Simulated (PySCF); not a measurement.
```yaml
atoms:
  - { symbol: C, position_ang: [-0.8157, -0.0388, -0.0304] }
  - { symbol: C, position_ang: [0.6013, 0.4292, -0.0780] }
  - { symbol: N, position_ang: [1.6488, -0.2467, 0.1240] }
  - { symbol: H, position_ang: [-0.8804, -1.1016, 0.2107] }
  - { symbol: H, position_ang: [-1.3778, 0.5300, 0.7165] }
  - { symbol: H, position_ang: [-1.3053, 0.1378, -0.9928] }
  - { symbol: H, position_ang: [0.7395, 1.4889, -0.3181] }
  - { symbol: H, position_ang: [1.4125, -1.2184, 0.3378] }
```

Geometry: PBE0-D3(BJ)/def2-TZVP.

All numbers below come from PBE0/aug-cc-pVTZ, SCF density, gas phase in PySCF.

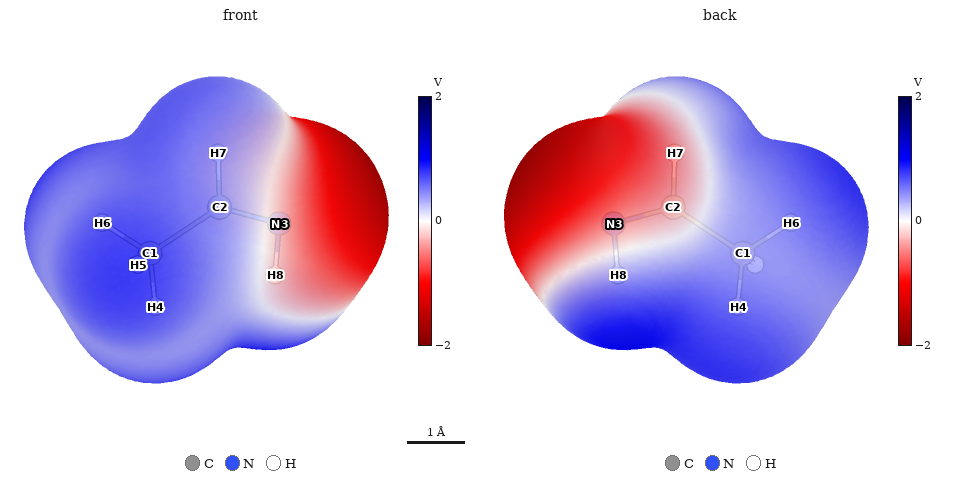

C2H5N (ethanimine). The electrostatic potential painted on the density surface at 0.001 e/bohr³, seen from the front and from behind; the colour scale runs from red (negative) to blue (positive).

### Which sites attract a positive test charge, and which a negative one?

A positive charge is drawn to the negative regions and a negative charge to the positive ones. The most negative region (about −1.7 V, or −39 kcal/mol for a unit charge) lies over N3, the most positive (about +1.0 V, or +23 kcal/mol for a unit charge) over H8. N3 is a likely acceptor of a hydrogen bond.

Time and hardware: the TDDFT PBE0/aug-cc-pVTZ run behind this (8 atoms in its input) took 12 s of wall time on one thread of Intel Xeon 6975P-C, with a peak memory of 0.78 GiB. The host was shared with other jobs, which can slow a run.
